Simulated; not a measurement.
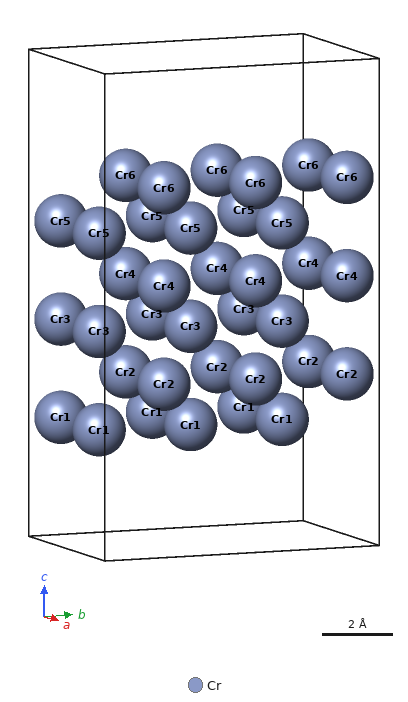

Figure 1. The structure as given in the input (spheres-only view of the 2 × 3 repeat of the cell, with the vacuum cut short, seen slightly off an axis; atoms are numbered from 1 in the order of the input).

**Geometry relaxation of Cr (part 1 of 3)**

Cr (slab, 6 atoms in the cell), computed with DFT, PBE, PAW with the program's default frozen-core files, scalar-relativistic, spin-polarised.

It belongs to a series of runs on one base structure; here: atoms relaxed, PAW files. Figures and captions count atoms from 1; the log counts them from 0 in places.

What the program printed
```
Warning: output.stress: scf.convergence.dr2_threshold = 1e-7 eV (the SCF's general default) is looser than the 6e-10 eV advised for a printed stress (1e-10 eV for each atom of the cell: 6). What an SCF threshold leaves in a stress goes as its square root, and in the free energy as the threshold itself, and one threshold admits the most on a small cell: of the crystals measured, under no hybrid functional and no lock of the moments, on runs that ended without the residual-converged pass, on stresses that held no estimate of that error, the worst erred by over 100 MPa in a component at 1e-7 eV an atom and by under 5 at 1e-10. Every solve of this run answers to scf.convergence.dr2_threshold, and the tensor of one is reported: a single SCF on the reported geometry and on this run's grids (its basis.xc_grid and basis.ecutrho_ratio typed), with scf.convergence.dr2_threshold at 6e-10 eV or tighter, prints it and tightens no other solve. Else set scf.convergence.dr2_threshold to 6e-10 eV or tighter. The threshold is an SCF's pass mark: one that does not reach it within its budget of iterations ends unconverged, or closes short of it on a stop that the run arms, and scf.convergence.dr2_threshold's page says what that costs each kind of run
Engine: dft, aarch64-unknown-linux-gnu
Pseudopotentials: kind: paw
Pseudopotential: Cr, paw, valence charge 14, recommended cutoff 420 eV (normal), Cr.paw
Functional definition: PBE
  parameter kappa = 0.804
  parameter beta = 0.06672455060314922
  exchange = pbe_x(kappa = kappa, mu = beta*pi^2/3)
  correlation = pbe_c(beta = beta)
Crystal: 6 atoms, lattice volume = 163.280 Å³
Basis set: ecut = 420 eV, 3207 PW (Γ), exchange–correlation on 40×40×270 points (8 copies of the dense FFT grid, shifted against one another)
Bands: 58, of which v1, the nominal top of the filled ones, is band 42 counted from 1 (41 counted from 0)
Symmetry: 8 space group operations
k-points: 36 of 196
Non-local potential: Cr, projectors of the file, l = 0: 3, l = 1: 2, l = 2: 3, l = 3: 1
PAW form: soft (Blöchl's): semilocal exchange-correlation on the pseudo side does not see the compensation charge
PAW one-centre angular grid: Cr, 590 points (default); XC on 64 Gauss nodes
Initial density: superposition of atomic densities (neutral atoms: chi_scale 0, normalization atom)
Starting moments: Σ|m| = 12 μB on 6 of 6 sites
Initial wavefunctions: pseudopotential atomic-orbital guess
Functional: x = pbe(κ = 0.804, μ = 0.2195149727645171), c = pbe(β = 0.06672455060314922)
SCF iter   1: F=—  HF=-20271.050148 eV  |F-HF|=—  |Δ(HF+E_count)|=         —  Δρ=1.06e-1 (↑1.06e-1 ↓4.91e-2)  dr2=4.61e1  dr2_m=3.17e0  M=6.712 μB ∫|m|=6.713 μB  β_m=0.68  ethr=3.10e-3  p=0.000 e·Å  D=1.66e-13 V/Å  ΔV_dip=-0.00 eV  dr2_dipole=6.62e-9  V_vac-E_F(+/−)=6.61/6.61 eV  ⟨swp⟩=8.7  Hψ=18855  notcnv=0
Mixer restart at iter 1: flushing history
efield: sawtooth ramp at fractional position 0.9500 (placed from the atoms, in the widest stretch of the axis that holds none; the zero of the levels goes with the place), width 0.1000; the density the first Hamiltonian is built on has a dipole p = 0.000 e·Å; the dipole correction subtracts the counter field D = 1.66e-13 V/Å, which shifts the + side's vacuum level by -0.00 eV against the − side's; the planar-averaged density in the ramp window peaks in size at 6.5e-5 e/Å³
preconditioner: auto → LDOS  [metal: Δε(μ)=0.009 eV  Ē_g=5.030 eV  σ=0.100 eV  W_gap=0.02  n_scr=42 (ndim 8)  ℏωp=17.4 eV  f_vac=0.481  D(μ)=7.78/eV (n_scr^D=70)]
spin=Collinear: LDOS preconditioning applied to the charge; magnetization (m = ρ↑ − ρ↓) channel mixes plain (no charge-response kernel on spin).
SCF iter   2: F=—  HF=-20261.037355 eV  |F-HF|=—  |Δ(HF+E_count)|=    1.00e1  Δρ=2.85e-2 (↑2.85e-2 ↓2.41e-2)  dr2=6.58e0  dr2_m=3.49e-1  M=6.509 μB ∫|m|=6.522 μB  β_m=0.37  ethr=3.10e-3  p=0.000 e·Å  D=6.28e-6 V/Å  ΔV_dip=-0.00 eV  dr2_dipole=7.18e-9  V_vac-E_F(+/−)=5.46/5.46 eV  ⟨swp⟩=3.1  Hψ=10584  notcnv=0  defer=78
density mixer auto → msr1: a metal under ldos (density of states about μ 3.70 of a free-electron gas's, 42 screened modes)
SCF iter   3: F=—  HF=-20260.965306 eV  |F-HF|=—  |Δ(HF+E_count)|=   7.20e-2  Δρ=1.46e-2 (↑1.28e-2 ↓1.46e-2)  dr2=2.87e-1  dr2_m=1.81e-1  M=5.701 μB ∫|m|=5.760 μB  β_m=0.63  ethr=3.10e-3  p=0.000 e·Å  D=1.08e-5 V/Å  ΔV_dip=-0.00 eV  dr2_dipole=5.31e-8  V_vac-E_F(+/−)=4.59/4.59 eV  ⟨swp⟩=2.3  Hψ=7072  notcnv=0  defer=58
SCF iter   4: F=—  HF=-20264.280848 eV  |F-HF|=—  |Δ(HF+E_count)|=         —  Δρ=6.11e-2 (↑6.11e-2 ↓5.57e-2)  dr2=1.10e-1  dr2_m=5.09e0  M=3.774 μB ∫|m|=6.815 μB  β_m=1.00  ethr=3.42e-4  p=-0.000 e·Å  D=-9.47e-7 V/Å  ΔV_dip=0.00 eV  dr2_dipole=4.98e-8  V_vac-E_F(+/−)=4.14/4.14 eV  ⟨swp⟩=3.6  Hψ=9009  notcnv=0  defer=40  κ⁻¹=8.3e-3(r=2)
SCF iter   5: F=—  HF=-20263.260414 eV  |F-HF|=—  |Δ(HF+E_count)|=    1.02e0  Δρ=1.92e-2 (↑1.92e-2 ↓6.82e-3)  dr2=1.01e0  dr2_m=1.09e-1  M=3.975 μB ∫|m|=7.230 μB  β_m=0.63  ethr=5.95e-5  p=0.000 e·Å  D=7.03e-6 V/Å  ΔV_dip=-0.00 eV  dr2_dipole=7.06e-9  V_vac-E_F(+/−)=3.83/3.83 eV  ⟨swp⟩=3.2  Hψ=10643  notcnv=0  defer=30
SCF iter   6: F=—  HF=-20263.127204 eV  |F-HF|=—  |Δ(HF+E_count)|=   1.33e-1  Δρ=1.24e-2 (↑1.24e-2 ↓1.21e-2)  dr2=8.08e-2  dr2_m=2.16e-1  M=4.025 μB ∫|m|=7.825 μB  β_m=0.40  ethr=5.95e-5  p=0.000 e·Å  D=2.92e-6 V/Å  ΔV_dip=-0.00 eV  dr2_dipole=3.24e-8  V_vac-E_F(+/−)=3.88/3.88 eV  ⟨swp⟩=3.2  Hψ=10216  notcnv=0  defer=2
SCF iter   7: F=—  HF=-20263.106743 eV  |F-HF|=—  |Δ(HF+E_count)|=   2.05e-2  Δρ=8.55e-3 (↑8.55e-3 ↓7.87e-3)  dr2=1.91e-2  dr2_m=9.94e-2  M=4.015 μB ∫|m|=7.901 μB  β_m=0.91  ethr=5.95e-5  p=0.000 e·Å  D=2.23e-6 V/Å  ΔV_dip=-0.00 eV  dr2_dipole=1.10e-9  V_vac-E_F(+/−)=3.88/3.88 eV  ⟨swp⟩=2.1  Hψ=6374  notcnv=0
SCF iter   8: F=—  HF=-20263.102263 eV  |F-HF|=—  |Δ(HF+E_count)|=   4.48e-3  Δρ=2.95e-3 (↑2.95e-3 ↓2.94e-3)  dr2=3.68e-3  dr2_m=1.19e-2  M=4.044 μB ∫|m|=8.274 μB  β_m=0.95  ethr=2.27e-5  p=-0.000 e·Å  D=-8.46e-9 V/Å  ΔV_dip=0.00 eV  dr2_dipole=1.70e-7  V_vac-E_F(+/−)=3.81/3.81 eV  ⟨swp⟩=2.7  Hψ=6835  notcnv=0
SCF iter   9: F=—  HF=-20263.100540 eV  |F-HF|=—  |Δ(HF+E_count)|=   1.72e-3  Δρ=1.78e-3 (↑1.78e-3 ↓1.55e-3)  dr2=2.09e-3  dr2_m=3.79e-3  M=4.056 μB ∫|m|=8.420 μB  β_m=0.80  ethr=4.38e-6  p=0.000 e·Å  D=7.95e-6 V/Å  ΔV_dip=-0.00 eV  dr2_dipole=3.06e-6  V_vac-E_F(+/−)=3.79/3.79 eV  ⟨swp⟩=2.9  Hψ=8802  notcnv=0
SCF iter  10: F=—  HF=-20263.099665 eV  |F-HF|=—  |Δ(HF+E_count)|=   8.76e-4  Δρ=4.28e-4 (↑2.96e-4 ↓4.28e-4)  dr2=1.16e-4  dr2_m=1.69e-4  M=4.056 μB ∫|m|=8.385 μB  β_m=0.71  ethr=2.48e-6  p=-0.000 e·Å  D=-5.22e-6 V/Å  ΔV_dip=0.00 eV  dr2_dipole=2.21e-6  V_vac-E_F(+/−)=3.80/3.80 eV  ⟨swp⟩=2.1  Hψ=6761  notcnv=0
SCF iter  11: F=—  HF=-20263.099627 eV  |F-HF|=—  |Δ(HF+E_count)|=   3.82e-5  Δρ=1.59e-4 (↑1.59e-4 ↓1.29e-4)  dr2=1.33e-5  dr2_m=2.84e-5  M=4.052 μB ∫|m|=8.369 μB  β_m=0.73  ethr=1.38e-7  p=-0.000 e·Å  D=-6.22e-6 V/Å  ΔV_dip=0.00 eV  dr2_dipole=8.88e-7  V_vac-E_F(+/−)=3.80/3.80 eV  ⟨swp⟩=3.2  Hψ=8326  notcnv=0
SCF iter  12: F=—  HF=-20263.099621 eV  |F-HF|=—  |Δ(HF+E_count)|=   5.47e-6  Δρ=4.55e-5 (↑4.55e-5 ↓2.90e-5)  dr2=2.20e-6  dr2_m=1.80e-6  M=4.052 μB ∫|m|=8.367 μB  β_m=0.82  ethr=1.58e-8  p=-0.000 e·Å  D=-6.33e-6 V/Å  ΔV_dip=0.00 eV  dr2_dipole=3.36e-7  V_vac-E_F(+/−)=3.80/3.80 eV  ⟨swp⟩=2.3  Hψ=6793  notcnv=0
SCF iter  13: F=—  HF=-20263.099621 eV  |F-HF|=—  |Δ(HF+E_count)|=   1.49e-7  Δρ=2.40e-5 (↑2.40e-5 ↓2.29e-5)  dr2=4.54e-6  dr2_m=6.01e-8  M=4.052 μB ∫|m|=8.367 μB  β_m=0.68  ethr=2.62e-9  p=0.000 e·Å  D=1.85e-7 V/Å  ΔV_dip=-0.00 eV  dr2_dipole=3.05e-7  V_vac-E_F(+/−)=3.80/3.80 eV  ⟨swp⟩=2.8  Hψ=7957  notcnv=0
SCF iter  14: F=-20263.099621 eV  HF=-20263.099621 eV  |F-HF|=1.88e-8  |Δ(HF+E_count)|=   3.33e-7  Δρ=2.82e-6 (↑2.82e-6 ↓2.50e-6)  dr2=3.24e-8  dr2_m=4.13e-9  M=4.052 μB ∫|m|=8.368 μB  ethr=2.62e-9  p=-0.000 e·Å  D=-6.64e-8 V/Å  ΔV_dip=0.00 eV  dr2_dipole=1.27e-9  V_vac-E_F(+/−)=3.80/3.80 eV  ⟨swp⟩=4.6  Hψ=17473  notcnv=0
WARN: efield: at this solve's end the planar-averaged density reaches 4.79e-5 e/Å³ inside the ramp window [0.9003, 0.0997] (bound 1e-5 e/Å³); by the running means of the window's planes the mean density over a ramp is at most 4.26e-5 e/Å³, which is held to the bound (the quickstart, § The vacuum guard, A window that rings); the window's nearer edge stands 4.49 Å from this solve's nearest atom along the axis. Its work functions, free energy, forces, stress, dipole, levels and responses can be off, and this figure does not tell by how much. A short vacuum, a low `basis.ecutwfc` or `basis.ecutrho_ratio` and negative occupations (`scf.occupations.method`) can put density there. See the manual's quickstart, § The vacuum guard
SCF 1 converged in 14 iterations: F = -20263.099621 eV  dr2 = 3.24e-8
  greatest PAW one-centre occupation: 1.000 electrons in one spin orbital (limit 2), on the Cr atom at site 3 (counted from 0), in its partial waves of l = 0
relax step   1: F+E_penalty+E_count = -20263.09962058 eV  Δ(F+E_penalty+E_count) = +0.000e0 eV  max|allowed force component| = 4.303e-1 eV/Å  Δτ_max = 0.0000 Å  (14 SCF iters, dr2 threshold 2.50e-6 eV, accepted)
Initial density: handed on by an earlier stage of this run
Starting moments: Σ|m| = 12 μB on 6 of 6 sites; this step starts from the density that it was given
Initial wavefunctions: those handed on with the density
iter 1 solved again at ethr=5.31e-6 eV; its pass at ethr=3.10e-3 eV (dr2=4.46e-3 eV) is discarded
SCF iter   1: F=—  HF=-20263.100965 eV  |F-HF|=—  |Δ(HF+E_count)|=         —  Δρ=5.28e-3 (↑5.28e-3 ↓4.09e-3)  dr2=4.42e-3  dr2_m=3.18e-2  M=3.955 μB ∫|m|=8.290 μB  β_m=1.00  ethr=5.31e-6  p=-0.000 e·Å  D=-6.64e-8 V/Å  ΔV_dip=0.00 eV  dr2_dipole=6.22e-11  V_vac-E_F(+/−)=3.80/3.80 eV  ⟨swp⟩=2.1  Hψ=12188  notcnv=0  defer=2
efield: sawtooth ramp at fractional position 0.9500 (handed on by an earlier solve), width 0.1000; the density the first Hamiltonian is built on has a dipole p = -0.000 e·Å; the dipole correction subtracts the counter field D = -6.64e-8 V/Å, which shifts the + side's vacuum level by +0.00 eV against the − side's; the planar-averaged density in the ramp window peaks in size at 4.3e-5 e/Å³
preconditioner: auto → LDOS  [metal: Δε(μ)=0.025 eV  Ē_g=3.923 eV  σ=0.100 eV  W_gap=0.06  n_scr=42 (ndim 8)  ℏωp=17.4 eV  f_vac=0.489  D(μ)=5.79/eV (n_scr^D=44)]
spin=Collinear: LDOS preconditioning applied to the charge; magnetization (m = ρ↑ − ρ↓) channel mixes plain (no charge-response kernel on spin).
SCF iter   2: F=—  HF=-20263.113788 eV  |F-HF|=—  |Δ(HF+E_count)|=         —  Δρ=1.03e-3 (↑1.03e-3 ↓7.90e-4)  dr2=1.72e-3  dr2_m=5.84e-4  M=3.922 μB ∫|m|=8.240 μB  β_m=0.30  ethr=5.26e-6  p=-0.000 e·Å  D=-7.93e-8 V/Å  ΔV_dip=0.00 eV  dr2_dipole=5.33e-10  V_vac-E_F(+/−)=3.80/3.80 eV  ⟨swp⟩=2.0  Hψ=7014  notcnv=0  defer=2
Mixer restart at iter 2: flushing history
density mixer auto → msr1: a metal under ldos (density of states about μ 2.74 of a free-electron gas's, 42 screened modes)
SCF iter   3: F=—  HF=-20263.113337 eV  |F-HF|=—  |Δ(HF+E_count)|=   4.51e-4  Δρ=6.21e-4 (↑6.21e-4 ↓5.10e-4)  dr2=7.09e-4  dr2_m=1.99e-4  M=3.923 μB ∫|m|=8.244 μB  β_m=0.56  ethr=2.05e-6  p=-0.000 e·Å  D=-1.42e-7 V/Å  ΔV_dip=0.00 eV  dr2_dipole=2.29e-10  V_vac-E_F(+/−)=3.80/3.80 eV  ⟨swp⟩=1.4  Hψ=4244  notcnv=0  defer=2
SCF iter   4: F=—  HF=-20263.113309 eV  |F-HF|=—  |Δ(HF+E_count)|=   2.79e-5  Δρ=1.23e-4 (↑1.23e-4 ↓8.37e-5)  dr2=2.14e-5  dr2_m=7.71e-6  M=3.923 μB ∫|m|=8.244 μB  β_m=0.58  ethr=8.44e-7  p=-0.000 e·Å  D=-2.58e-7 V/Å  ΔV_dip=0.00 eV  dr2_dipole=2.89e-11  V_vac-E_F(+/−)=3.80/3.80 eV  ⟨swp⟩=2.2  Hψ=7147  notcnv=0  defer=2
SCF iter   5: F=—  HF=-20263.113316 eV  |F-HF|=—  |Δ(HF+E_count)|=   6.89e-6  Δρ=6.22e-5 (↑5.62e-5 ↓6.22e-5)  dr2=3.43e-6  dr2_m=4.03e-6  M=3.923 μB ∫|m|=8.248 μB  β_m=0.61  ethr=2.54e-8  p=-0.000 e·Å  D=-2.27e-7 V/Å  ΔV_dip=0.00 eV  dr2_dipole=2.37e-11  V_vac-E_F(+/−)=3.80/3.80 eV  ⟨swp⟩=3.2  Hψ=8659  notcnv=0  defer=2
SCF iter   6: F=—  HF=-20263.113320 eV  |F-HF|=—  |Δ(HF+E_count)|=   3.51e-6  Δρ=4.28e-5 (↑4.28e-5 ↓1.61e-5)  dr2=1.43e-5  dr2_m=4.67e-7  M=3.923 μB ∫|m|=8.247 μB  β_m=0.76  ethr=4.08e-9  p=-0.000 e·Å  D=-1.48e-7 V/Å  ΔV_dip=0.00 eV  dr2_dipole=3.79e-11  V_vac-E_F(+/−)=3.80/3.80 eV  ⟨swp⟩=3.0  Hψ=8134  notcnv=0  defer=2
SCF iter   7: F=-20263.113320 eV  HF=-20263.113320 eV  |F-HF|=3.84e-7  |Δ(HF+E_count)|=   4.40e-7  Δρ=1.29e-5 (↑6.23e-6 ↓1.29e-5)  dr2=4.42e-7  dr2_m=3.95e-8  M=3.923 μB ∫|m|=8.247 μB  ethr=4.08e-9  p=-0.000 e·Å  D=-1.16e-7 V/Å  ΔV_dip=0.00 eV  dr2_dipole=8.95e-12  V_vac-E_F(+/−)=3.80/3.80 eV  ⟨swp⟩=4.4  Hψ=14259  notcnv=0
WARN: efield: at this solve's end the planar-averaged density reaches 4.27e-5 e/Å³ inside the ramp window [0.9003, 0.0997] (bound 1e-5 e/Å³); by the running means of the window's planes the mean density over a ramp is at most 4.25e-5 e/Å³, which is held to the bound (the quickstart, § The vacuum guard, A window that rings); the window's nearer edge stands 4.50 Å from this solve's nearest atom along the axis. Its work functions, free energy, forces, stress, dipole, levels and responses can be off, and this figure does not tell by how much. A short vacuum, a low `basis.ecutwfc` or `basis.ecutrho_ratio` and negative occupations (`scf.occupations.method`) can put density there. See the manual's quickstart, § The vacuum guard
the starting moments were not kept: 2 of 6 ended reversed and 4 kept their direction, counting a site from 0.1 μB. The largest reversed, site 1 (counted from 0, in the order of the report's site_moments_mub), started with +2.0 μB and closes at -9.8e-1 μB in its sphere.
SCF 2 converged in 7 iterations: F = -20263.113320 eV  dr2 = 4.42e-7
[... from here on the iterations of each SCF are left out, up to the last one ...]
relax step   2: F+E_penalty+E_count = -20263.11331962 eV  Δ(F+E_penalty+E_count) = -1.370e-2 eV  max|allowed force component| = 2.610e-1 eV/Å  Δτ_max = 0.0180 Å  (7 SCF iters, dr2 threshold 1.16e-5 eV, accepted)
efield: sawtooth ramp at fractional position 0.9500 (handed on by an earlier solve), width 0.1000; the density the first Hamiltonian is built on has a dipole p = -0.000 e·Å; the dipole correction subtracts the counter field D = -1.16e-7 V/Å, which shifts the + side's vacuum level by +0.00 eV against the − side's; the planar-averaged density in the ramp window peaks in size at 2.8e-5 e/Å³
preconditioner: auto → LDOS  [metal: Δε(μ)=0.020 eV  Ē_g=3.951 eV  σ=0.100 eV  W_gap=0.05  n_scr=42 (ndim 8)  ℏωp=17.4 eV  f_vac=0.495  D(μ)=5.81/eV (n_scr^D=52)]
spin=Collinear: LDOS preconditioning applied to the charge; magnetization (m = ρ↑ − ρ↓) channel mixes plain (no charge-response kernel on spin).
density mixer auto → msr1: a metal under ldos (density of states about μ 2.72 of a free-electron gas's, 42 screened modes)
WARN: efield: at this solve's end the planar-averaged density reaches 3.12e-5 e/Å³ inside the ramp window [0.9003, 0.0997] (bound 1e-5 e/Å³); the window's nearer edge stands 4.54 Å from this solve's nearest atom along the axis. Its work functions, free energy, forces, stress, dipole, levels and responses can be off, and this figure does not tell by how much. A short vacuum, a low `basis.ecutwfc` or `basis.ecutrho_ratio` and negative occupations (`scf.occupations.method`) can put density there. See the manual's quickstart, § The vacuum guard
the starting moments were not kept: 2 of 6 ended reversed and 4 kept their direction, counting a site from 0.1 μB. The largest reversed, site 4 (counted from 0, in the order of the report's site_moments_mub), started with +2.0 μB and closes at -9.3e-1 μB in its sphere.
SCF 3 converged in 8 iterations: F = -20263.127287 eV  dr2 = 7.10e-7
relax step   3: F+E_penalty+E_count = -20263.12728664 eV  Δ(F+E_penalty+E_count) = -1.397e-2 eV  max|allowed force component| = 1.087e-1 eV/Å  Δτ_max = 0.0447 Å  (8 SCF iters, dr2 threshold 4.26e-6 eV, accepted)
efield: sawtooth ramp at fractional position 0.9500 (handed on by an earlier solve), width 0.1000; the density the first Hamiltonian is built on has a dipole p = 0.000 e·Å; the dipole correction subtracts the counter field D = 3.99e-7 V/Å, which shifts the + side's vacuum level by -0.00 eV against the − side's; the planar-averaged density in the ramp window peaks in size at 3.5e-5 e/Å³
preconditioner: auto → LDOS  [metal: Δε(μ)=0.002 eV  Ē_g=3.907 eV  σ=0.100 eV  W_gap=0.00  n_scr=42 (ndim 8)  ℏωp=17.4 eV  f_vac=0.493  D(μ)=5.99/eV (n_scr^D=52)]
spin=Collinear: LDOS preconditioning applied to the charge; magnetization (m = ρ↑ − ρ↓) channel mixes plain (no charge-response kernel on spin).
density mixer auto → msr1: a metal under ldos (density of states about μ 2.69 of a free-electron gas's, 42 screened modes)
WARN: efield: at this solve's end the planar-averaged density reaches 3.35e-5 e/Å³ inside the ramp window [0.9003, 0.0997] (bound 1e-5 e/Å³); the window's nearer edge stands 4.52 Å from this solve's nearest atom along the axis. Its work functions, free energy, forces, stress, dipole, levels and responses can be off, and this figure does not tell by how much. A short vacuum, a low `basis.ecutwfc` or `basis.ecutrho_ratio` and negative occupations (`scf.occupations.method`) can put density there. See the manual's quickstart, § The vacuum guard
the starting moments were not kept: 2 of 6 ended reversed and 4 kept their direction, counting a site from 0.1 μB. The largest reversed, site 1 (counted from 0, in the order of the report's site_moments_mub), started with +2.0 μB and closes at -9.9e-1 μB in its sphere.
SCF 4 converged in 9 iterations: F = -20263.125388 eV  dr2 = 3.63e-7
relax step   4: F+E_penalty+E_count = -20263.12538781 eV  Δ(F+E_penalty+E_count) = +1.899e-3 eV  max|allowed force component| = 8.776e-2 eV/Å  Δτ_max = 0.0249 Å  (9 SCF iters, dr2 threshold 2.05e-6 eV, rejected (line search))
```

Time and hardware: the run behind this (6 atoms in its input) took 3.4 min on 2 threads of Arm Neoverse V2, with a peak memory of 0.74 GiB. The command was `dft run input.yaml --threads 2 --pin off --max-ram 4096MiB --backend cpu --events-out ev --progress --plain --runs-dir out`. The host was shared with other jobs. The program was a development build.
